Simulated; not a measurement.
# Geometry relaxation, with input and output: CH₈SSi (part 1 of 2)

The run: geometry relaxation of CH₈SSi. Method and program: RKS PBE/def2-SVP.

The input holds or restrains some coordinates. It belongs to a series of runs on one base structure; here: pulled along the bonds that form and break, towards end B.

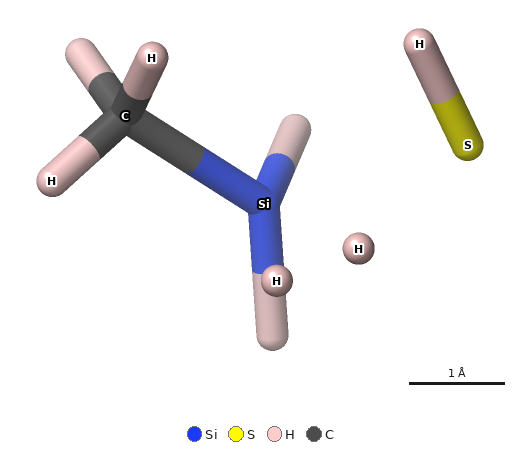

**Figure 1.** The starting structure (stick view, seen at a tilt). Bond lengths as drawn: C–H 1.09 Å, C–Si 1.90 Å, H–S 1.32 Å and H–Si 1.46 to 1.48 Å.

### Input
```yaml
crystal:
  periodic: [false, false, false]
  atoms:
    - { symbol: Si, position_ang: [-0.7398, -0.3599, 0.3417] }
    - { symbol: S, position_ang: [1.2921, -1.8267, 0.632] }
    - { symbol: H, position_ang: [-1.4664, -1.3891, -0.4387] }
    - { symbol: H, position_ang: [-1.4596, -0.3096, 1.6058] }
    - { symbol: C, position_ang: [-0.3982, 1.0234, -0.9154] }
    - { symbol: H, position_ang: [1.2858, -0.1931, 1.3833] }
    - { symbol: H, position_ang: [0.5835, 0.4883, 1.3712] }
    - { symbol: H, position_ang: [1.9092, -1.3707, -0.4479] }
    - { symbol: H, position_ang: [-1.0538, 0.9226, -1.7749] }
    - { symbol: H, position_ang: [-0.5789, 2.0009, -0.4798] }
    - { symbol: H, position_ang: [0.6261, 1.014, -1.2773] }
basis:
  gaussian: { orbitals: def2-SVP }
hamiltonian:
  xc: pbe
relax:
  f_tol: 0.15
  max_steps: 25
  restrain:
    - { distance: [0, 6], at: 1.42, k: 30.0 }
    - { distance: [5, 1], at: 1.36, k: 30.0 }
    - { distance: [0, 1], at: 3.46, k: 30.0 }
    - { distance: [5, 6], at: 1.92, k: 30.0 }
```

Launched with:
```bash
dft run input.yaml --threads 2 --pin off --max-ram 3072MiB --backend cpu --events-out ev --progress --plain --runs-dir out
```

### What the program printed
```
The last accepted step is kept in [file] (removed where the run ends without a failure and the disk answers)
Engine: dft, aarch64-unknown-linux-gnu
Functional definition: PBE
  parameter kappa = 0.804
  parameter beta = 0.06672455060314922
  exchange = pbe_x(kappa = kappa, mu = beta*pi^2/3)
  correlation = pbe_c(beta = beta)
1023 factors; their error is unknown
mean field evaluation 1: about -19854.3612 eV, gradient 5.1e1 eV
mean field evaluation 2: about -19845.1015 eV, gradient 7.2e1 eV
mean field evaluation 4: about -19860.8946 eV, gradient 6.1e0 eV
mean field evaluation 8: about -19860.9593 eV, gradient 1.6e-1 eV
mean field evaluation 16: about -19860.9593 eV, gradient 7.2e-5 eV
mean field -19860.95932326 eV, -729.8767928881 hartree, gradient 7.2e-5 eV, S^2 0.000000; 0 other end points of the search recorded, 0 dependent functions left out
the calculation of the forces begins
reference -19860.95935736 eV, -729.8767941412 hartree; 22, 22 occupied and 68, 68 virtual orbitals, 1023 factors
relax step   1: F+E_penalty+E_count = -19860.95932326 eV  Δ(F+E_penalty+E_count) = +0.000e0 eV  max|allowed force component| = 2.021e0 eV/Å  E_restraint = 32.50743869 eV  max|allowed force component, restraints' pulls added| = 3.037e1 eV/Å  Δτ_max = 0.0000 Å  (26 SCF iters, accepted)
  distance Si 0 - H 6 = 1.8789 Å
  distance H 5 - S 1 = 1.7981 Å
  distance Si 0 - S 1 = 2.5228 Å
  distance H 5 - H 6 = 0.9786 Å
these checks for a lower state are left out or cut short: starts, cluster_reference, orbital_swaps, neighbouring_geometries, increment
1023 factors; their error is unknown
mean field -19860.32343871 eV, -729.8534245619 hartree, gradient 1.5e-5 eV, S^2 0.000000; 0 other end points of the search recorded, 0 dependent functions left out
[... from here on the field's lines of each further geometry are left out, up to the last ...]
relax step   2: F+E_penalty+E_count = -19860.32343871 eV  Δ(F+E_penalty+E_count) = +6.359e-1 eV  max|allowed force component| = 2.223e0 eV/Å  E_restraint = 14.88005898 eV  max|allowed force component, restraints' pulls added| = 2.109e1 eV/Å  Δτ_max = 0.1950 Å  (32 SCF iters, accepted)
relax step   3: F+E_penalty+E_count = -19860.34802690 eV  Δ(F+E_penalty+E_count) = -2.459e-2 eV  max|allowed force component| = 2.024e0 eV/Å  E_restraint = 4.55031110 eV  max|allowed force component, restraints' pulls added| = 1.089e1 eV/Å  Δτ_max = 0.1949 Å  (33 SCF iters, accepted)
relax step   4: F+E_penalty+E_count = -19860.69528094 eV  Δ(F+E_penalty+E_count) = -3.473e-1 eV  max|allowed force component| = 2.725e0 eV/Å  E_restraint = 0.37462315 eV  max|allowed force component, restraints' pulls added| = 3.556e0 eV/Å  Δτ_max = 0.1948 Å  (31 SCF iters, accepted)
relax step   5: F+E_penalty+E_count = -19861.45022119 eV  Δ(F+E_penalty+E_count) = -7.549e-1 eV  max|allowed force component| = 1.335e0 eV/Å  E_restraint = 0.04621930 eV  max|allowed force component, restraints' pulls added| = 2.036e0 eV/Å  Δτ_max = 0.1971 Å  (26 SCF iters, accepted)
relax step   6: F+E_penalty+E_count = -19862.00549350 eV  Δ(F+E_penalty+E_count) = -5.553e-1 eV  max|allowed force component| = 1.104e0 eV/Å  E_restraint = 0.01901693 eV  max|allowed force component, restraints' pulls added| = 6.177e-1 eV/Å  Δτ_max = 0.1950 Å  (26 SCF iters, accepted)
relax step   7: F+E_penalty+E_count = -19862.33028038 eV  Δ(F+E_penalty+E_count) = -3.248e-1 eV  max|allowed force component| = 1.106e0 eV/Å  E_restraint = 0.02210542 eV  max|allowed force component, restraints' pulls added| = 4.304e-1 eV/Å  Δτ_max = 0.1952 Å  (26 SCF iters, accepted)
relax step   8: F+E_penalty+E_count = -19862.49979306 eV  Δ(F+E_penalty+E_count) = -1.695e-1 eV  max|allowed force component| = 1.253e0 eV/Å  E_restraint = 0.02142830 eV  max|allowed force component, restraints' pulls added| = 2.429e-1 eV/Å  Δτ_max = 0.1998 Å  (27 SCF iters, accepted)
relax step   9: F+E_penalty+E_count = -19862.57697285 eV  Δ(F+E_penalty+E_count) = -7.718e-2 eV  max|allowed force component| = 1.019e0 eV/Å  E_restraint = 0.02236515 eV  max|allowed force component, restraints' pulls added| = 1.843e-1 eV/Å  Δτ_max = 0.1999 Å  (27 SCF iters, accepted)
relax step  10: F+E_penalty+E_count = -19862.62584341 eV  Δ(F+E_penalty+E_count) = -4.887e-2 eV  max|allowed force component| = 1.259e0 eV/Å  E_restraint = 0.04064787 eV  max|allowed force component, restraints' pulls added| = 5.085e-1 eV/Å  Δτ_max = 0.1976 Å  (26 SCF iters, accepted)
relax step  11: F+E_penalty+E_count = -19862.64409698 eV  Δ(F+E_penalty+E_count) = -1.825e-2 eV  max|allowed force component| = 1.127e0 eV/Å  E_restraint = 0.02170176 eV  max|allowed force component, restraints' pulls added| = 6.100e-1 eV/Å  Δτ_max = 0.1937 Å  (26 SCF iters, accepted)
relax step  12: F+E_penalty+E_count = -19862.67877335 eV  Δ(F+E_penalty+E_count) = -3.468e-2 eV  max|allowed force component| = 9.774e-1 eV/Å  E_restraint = 0.02559233 eV  max|allowed force component, restraints' pulls added| = 6.842e-1 eV/Å  Δτ_max = 0.1942 Å  (27 SCF iters, accepted)
relax step  13: F+E_penalty+E_count = -19862.70817247 eV  Δ(F+E_penalty+E_count) = -2.940e-2 eV  max|allowed force component| = 9.410e-1 eV/Å  E_restraint = 0.01924930 eV  max|allowed force component, restraints' pulls added| = 8.406e-2 eV/Å  Δτ_max = 0.2000 Å  (26 SCF iters, accepted)
relax step  14: F+E_penalty+E_count = -19862.69952565 eV  Δ(F+E_penalty+E_count) = +8.647e-3 eV  max|allowed force component| = 8.707e-1 eV/Å  E_restraint = 0.02866142 eV  max|allowed force component, restraints' pulls added| = 1.189e0 eV/Å  Δτ_max = 0.1950 Å  (26 SCF iters, rejected (line search))
the calculation of the forces begins
reference -19862.71254946 eV, -729.9412227624 hartree; 22, 22 occupied and 68, 68 virtual orbitals, 1023 factors
relax step  15: F+E_penalty+E_count = -19862.71251478 eV  Δ(F+E_penalty+E_count) = -4.342e-3 eV  max|allowed force component| = 9.192e-1 eV/Å  E_restraint = 0.01837587 eV  max|allowed force component, restraints' pulls added| = 1.339e-1 eV/Å  Δτ_max = 0.0934 Å  (26 SCF iters, accepted)
  distance Si 0 - H 6 = 1.4543 Å
  distance H 5 - S 1 = 1.3604 Å
  distance Si 0 - S 1 = 3.4668 Å
  distance H 5 - H 6 = 1.9221 Å
1023 factors; their error is unknown
mean field evaluation 128: about -19862.7125 eV, gradient 1.3e-1 eV
```

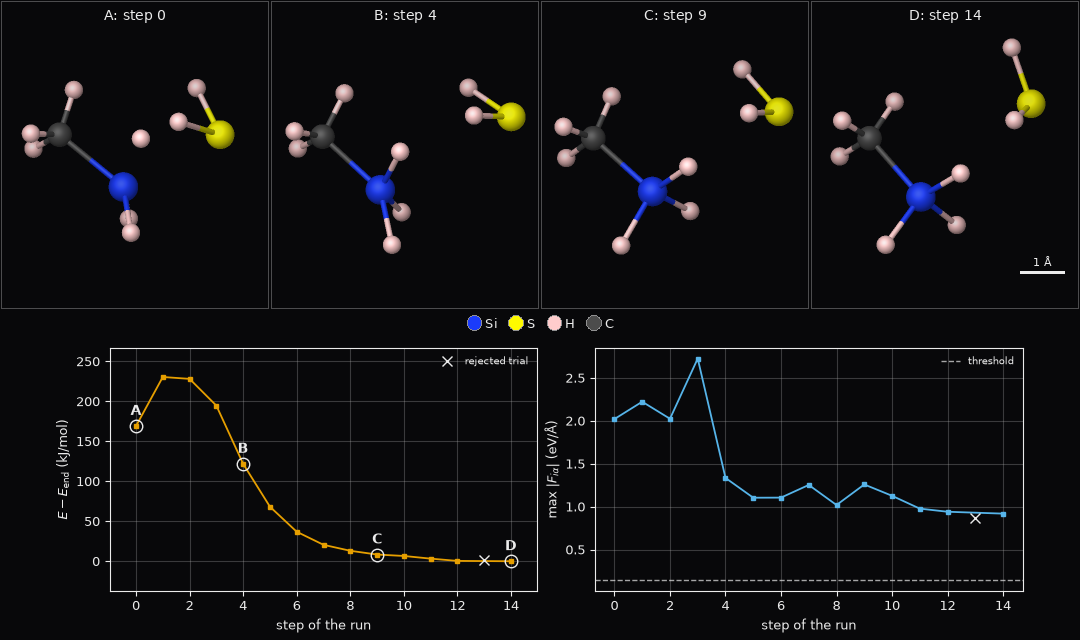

**Figure 2.** Frames of the restrained relaxation (ball-and-stick view, seen at a tilt) above the curves, on which the letters mark them (the first geometry is step 0 here and step 1 in the log).

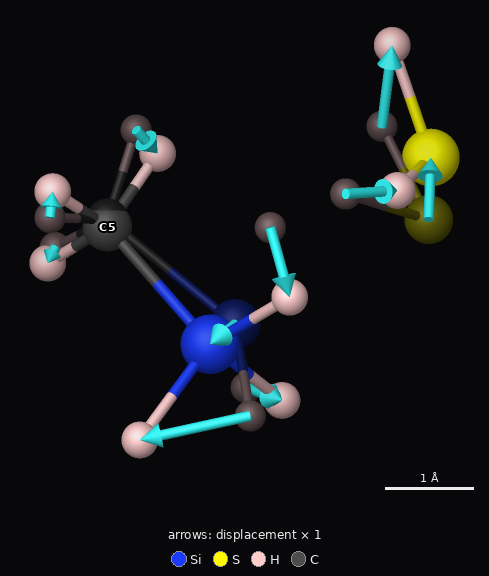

**Figure 3.** Start (faint) and end (solid) with the displacements as teal arrows, at true length (ball-and-stick view, seen at a tilt). The two geometries are laid on each other by the best rigid fit. The atom that moves furthest after the best rigid fit is H4 (1.29 Å). By element the largest moves are H 1.29 Å, S 0.82 Å, Si 0.52 Å, C 0.08 Å. Among the contacts that change: S2–H6 1.798 → 1.360 Å, Si1–H7 1.879 → 1.454 Å, Si1–H4 1.456 → 1.509 Å, S2–H8 1.325 → 1.366 Å. New bonds form: S2–H6 (1.80 → 1.36 Å), Si1–H7 (1.88 → 1.45 Å). Among the angles that change: H4–Si1–C5 129.7° → 109.5°, H3–Si1–C5 104.2° → 113.1°, H3–Si1–H4 103.8° → 107.6°. Over 14 geometry steps the energy falls by 169.2 kJ/mol. Largest force component: 2 eV/Å at the start, 0.92 eV/Å at the end. The line search rejected the trial step at point 13 (counted from 0) and went back. (Atoms are counted from 1 in the order of the input.)

```
mean field -19862.71251478 eV, -729.9412214881 hartree, gradient 1.5e-5 eV, S^2 0.000000; 1 other end points of the search recorded, 0 dependent functions left out
the calculation of the forces begins
reference -19862.71254946 eV, -729.9412227624 hartree; 22, 22 occupied and 68, 68 virtual orbitals, 1023 factors
Total energy: -19862.71254946 eV, -729.9412227624 hartree
Atom 0 at    -1.026658    -0.006926     0.611961 Å, force    -0.919181     0.111781    -0.687757 eV/Å
Atom 1 at     1.879538    -1.821772     0.083967 Å, force     0.307021    -0.071226    -0.150697 eV/Å
Atom 2 at    -1.333636    -1.443621     0.295019 Å, force     0.011561    -0.001147    -0.014702 eV/Å
Atom 3 at    -2.277427     0.610117     1.188114 Å, force    -0.009132     0.007399    -0.002227 eV/Å
Atom 4 at    -0.473706     0.983444    -0.900139 Å, force    -0.003071     0.020690    -0.005067 eV/Å
Atom 5 at     1.520645    -0.969017     1.081301 Å, force     0.065094    -0.035072     0.033463 eV/Å
Atom 6 at    -0.017473     0.028655     1.658481 Å, force     0.631956     0.086188     0.785922 eV/Å
Atom 7 at     2.819099    -0.946809    -0.383899 Å, force    -0.071794    -0.083125     0.048460 eV/Å
Atom 8 at    -1.244202     0.942594    -1.696186 Å, force    -0.003264     0.001869     0.004263 eV/Å
Atom 9 at    -0.317023     2.047864    -0.628555 Å, force    -0.000076    -0.024288    -0.011752 eV/Å
Atom 10 at     0.470843     0.575572    -1.310062 Å, force    -0.009115    -0.013069     0.000095 eV/Å
Dipole moment:     0.181072     0.258976    -0.074519 e Å
```

### Trajectory as extended XYZ (Å, eV, eV/Å), 15 frames, from step=1 to step=15
```
11
Properties=species:S:1:pos:R:3:forces:R:3 step=1 energy=-19860.95932
Si   -0.7398   -0.3599    0.3417    2.0208  -1.0821  -1.0084
S     1.2921   -1.8267    0.6320   -1.1999  -0.7834   0.5419
H    -1.4664   -1.3891   -0.4387   -0.4246  -0.4188  -0.3210
H    -1.4596   -0.3096    1.6058   -0.3365   0.2921   0.7573
C    -0.3982    1.0234   -0.9154   -0.3689  -0.2263   0.6987
H     1.2858   -0.1931    1.3833   -1.4390   1.2396  -0.0877
H     0.5835    0.4883    1.3712    1.2262   0.1480   0.6456
H     1.9092   -1.3707   -0.4479    0.3618   0.4458  -0.8903
H    -1.0538    0.9226   -1.7749   -0.5153  -0.2233  -0.5984
H    -0.5789    2.0009   -0.4798   -0.0553   0.7444   0.3649
H     0.6261    1.0140   -1.2773    0.7306  -0.1362  -0.1025
11
Properties=species:S:1:pos:R:3:forces:R:3 step=2 energy=-19860.32344
Si   -0.8059   -0.2430    0.3577    2.2227  -0.9419  -0.3940
S     1.4359   -1.8722    0.6914   -0.3997   0.7989   0.9911
H    -1.4656   -1.3833   -0.4354    0.2787   0.0220   0.1289
H    -1.4685   -0.3033    1.6212   -1.3131   0.2941   1.1529
C    -0.4004    1.0340   -0.9183   -0.8300   0.2905  -0.2753
H     1.3806   -0.3603    1.3504   -0.8070  -0.8731  -0.7853
H     0.4180    0.5523    1.3226    0.5018  -0.4927   0.0181
H     1.9119   -1.3671   -0.4550    0.2152   0.2711  -0.4998
H    -1.0580    0.9211   -1.7798   -0.3817  -0.0161  -0.6480
H    -0.5792    2.0097   -0.4781    0.0030   0.8683   0.2362
H     0.6312    1.0121   -1.2768    0.5101  -0.2211   0.0752
```

Run time: the PBE/def2-SVP relaxation behind this (11 atoms in its input) took 26 s of wall time on 2 threads of Arm Neoverse V1, with a peak memory of 0.12 GiB. The host was shared with other jobs. The program was a development build.
